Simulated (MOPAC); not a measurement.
**WCl2O2 (SMILES [O]=[W](=[O])([Cl])[Cl]) at PM7**

What is the vertical ionisation energy of WCl2O2 at PM7? 

Program for the calculation: MOPAC 23.2.5.

## 1. The system as given

WCl2O2: 5 atoms, total charge 0, spin state singlet. As SMILES, `[O]=[W](=[O])([Cl])[Cl]`. The shape was relaxed beforehand at PM7.

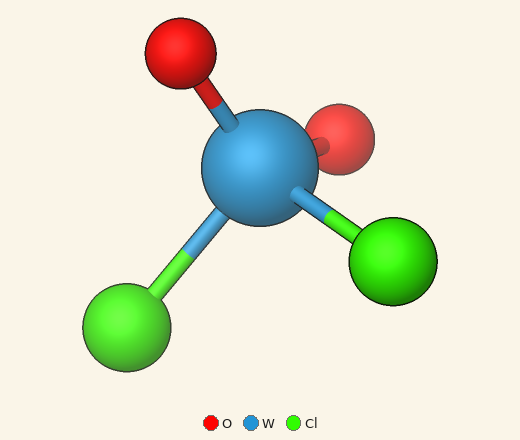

The structure, seen from a chosen angle (oxygen red, tungsten blue, chlorine green).

## 2. The harmonic vibrations at PM7

File run.mop:

```
PM7 FORCE THERMO(200,600,200) AUX(PRECISION=6) THREADS=1
Cl2O2W

O     -0.255358 +1    -0.607065 +1     1.744545 +1
W      0.140982 +1    -0.147144 +1     0.105180 +1
O      1.544567 +1    -0.753592 +1    -0.742346 +1
Cl    -1.694562 +1    -0.540109 +1    -1.200226 +1
Cl     0.190487 +1     2.136596 +1     0.006329 +1
```

On the command line:

```sh
mopac run.mop
```

run.out (excerpt; [...] marks lines left out):

```text
MOPAC v23.2.5
PM7 CALCULATION RESULTS
[...]
           Empirical Formula: O2 W Cl2  =     5 atoms
      MOLECULAR POINT GROUP   :   C2v
[...]
 DIPOLE           X         Y         Z       TOTAL
 POINT-CHG.     0.543    -1.002    -0.000     1.140
 HYBRID         0.019    -0.036    -0.000     0.041
 SUM            0.563    -1.038    -0.000     1.181
          GRADIENT NORM =   0.00915
[...]
          ZERO POINT ENERGY       5.833 KCAL/MOL
[...]
 FREQUENCY           111.22         W 2 -- Cl5         +34.2% ( 92.5%)      2.3%
[...]
 FREQUENCY           161.92         W 2 -- O 3         +45.8% ( 64.7%)      0.0%
[...]
 FREQUENCY           374.53         W 2 -- Cl4         +47.2% ( 75.3%)     93.5%
[...]
 FREQUENCY           413.59         W 2 -- Cl4         +45.6% ( 69.7%)     92.3%
[...]
 FREQUENCY          1181.58         O 1 -- W 2         +48.7% ( 72.7%)     97.2%
[...]
 FREQUENCY          1188.36         W 2 -- O 3         +49.8% ( 69.0%)     96.1%
[...]
   TEMP. (K)   PARTITION FUNCTION   H.O.F.    ENTHALPY  HEAT CAPACITY ENTROPY
                                   KCAL/MOL   CAL/MOLE    CAL/K/MOL  CAL/K/MOL
 298.00  VIB.     0.2370D+02                  2267.4561    12.6585    13.8996
         ROT.     0.1910D+06                   888.2803     2.9808    27.1457
         INT.     0.4528D+07                  3155.7364    15.6393    41.0452
         TRA.     0.4695D+28                  1480.4672     4.9680    42.8559
         TOT.                     -108.564    4636.2036    20.6073    83.9012
 200.00  VIB.     0.6315D+01                  1113.4228    10.7120     9.2293
         ROT.     0.1050D+06                   596.1613     2.9808    25.9570
[...]
           FORCE CONSTANT IN CARTESIAN COORDINATES (Millidynes/A)
    ATOM   CHEMICAL       X               Y               Z
   NUMBER   SYMBOL  FORCE CONSTANT  FORCE CONSTANT  FORCE CONSTANT
      1       O       12.244108        0.340831        0.279756
      2       W       16.032740       10.361935        3.358765
      3       O        3.868958        8.715980        0.279756
      4      Cl        0.405169        0.991442        1.721584
      5      Cl        0.405291        0.991622        1.721281
[...]
 * JOB ENDED NORMALLY *
[...]
```

It took 0.2 s on 1 thread of Arm Neoverse N1, shared host.

## 3. The doublet cation: a single-point energy at PM7

File input.mop:

```
PM7 1SCF CHARGE=1 DOUBLET DISP UHF AUX(PRECISION=6) T=10M THREADS=1
Cl2O2W, PM7

O     -0.255358 +1    -0.607065 +1     1.744545 +1
W      0.140982 +1    -0.147144 +1     0.105180 +1
O      1.544567 +1    -0.753592 +1    -0.742346 +1
Cl    -1.694562 +1    -0.540109 +1    -1.200226 +1
Cl     0.190487 +1     2.136596 +1     0.006329 +1
```

On the command line:

```sh
mopac input.mop
```

input.out (excerpt; [...] marks lines left out):

```text
MOPAC v23.2.5
PM7 CALCULATION RESULTS
[...]
           Empirical Formula: O2 W Cl2  =     5 atoms
      MOLECULAR POINT GROUP   :   C2v
[...]
     SCF FIELD WAS ACHIEVED
[...]
                              SUM =        168.94018 KCAL/MOL = FINAL HEAT OF FORMATION
          TOTAL ENERGY            =      -1303.85443 EV
          ELECTRONIC ENERGY       =      -3385.93648 EV
          CORE-CORE REPULSION     =       2082.08205 EV
          COSMO AREA              =        131.27 SQUARE ANGSTROMS
          COSMO VOLUME            =        123.56 CUBIC ANGSTROMS
          IONIZATION POTENTIAL    =         15.886499 EV
          ALPHA SOMO LUMO (EV)    =        -17.097 -7.286
          BETA  SOMO LUMO (EV)    =        -15.886-11.674
          NO. OF ALPHA ELECTRONS  =         16
          NO. OF BETA  ELECTRONS  =         15
          MOLECULAR WEIGHT        =        286.7548         POINT GROUP:  C2v
[...]
                             CARTESIAN COORDINATES
   1    O       -0.255358000    -0.607065000     1.744545000
   2    W        0.140982000    -0.147144000     0.105180000
   3    O        1.544567000    -0.753592000    -0.742346000
   4   Cl       -1.694562000    -0.540109000    -1.200226000
   5   Cl        0.190487000     2.136596000     0.006329000
           Empirical Formula: O2 W Cl2  =     5 atoms
      MOLECULAR POINT GROUP   :   C2v
[...]
              NET ATOMIC CHARGES AND DIPOLE CONTRIBUTIONS
  ATOM NO.   TYPE          CHARGE      No. of ELECS.   s-Pop       p-Pop       d-Pop
    1          O          -0.093377        6.0934     1.78581     4.30756
    2          W           0.655126        5.3449     0.84105     1.53093     2.97290
    3          O          -0.093369        6.0934     1.78582     4.30755
    4         Cl           0.265110        6.7349     1.98447     4.72125     0.02917
    5         Cl           0.266510        6.7335     1.98446     4.71985     0.02918
 DIPOLE           X         Y         Z       TOTAL
 POINT-CHG.    -1.935     2.064    -1.522     3.213
 HYBRID         0.173    -0.184     0.136     0.287
 SUM           -1.762     1.881    -1.386     2.926
[...]
                    (S**2)  =    0.822354
[...]
 * JOB ENDED NORMALLY *
[...]
```

Wall time 0.06 s (1 thread of Arm Neoverse N1, shared host).

## 4. Results

At PM7:

| quantity | value |
| --- | --- |
| run 2, PM7: heat of formation | -108.6 kcal/mol |
| run 2, PM7: lowest harmonic wavenumber | 111 cm⁻¹ |
| run 2, PM7: highest harmonic wavenumber | 1188 cm⁻¹ |
| run 2, PM7: zero-point energy | 24.4 kJ/mol |
| doublet cation: total energy | -47.91577 Eh |
| doublet cation: HOMO energy (α spin) | -17.10 eV |
| doublet cation: dispersion energy | -1.25 kJ/mol |
| doublet cation: heat of formation | 168.9 kcal/mol |
| doublet cation: ⟨S²⟩ | 0.822 |
| vertical ionisation energy (to the doublet cation) | 12.034 eV |

In words: Removing an electron at fixed nuclei costs 12.03 eV (278 kcal/mol). All 9 modes are real, so the shape is a minimum at this level.
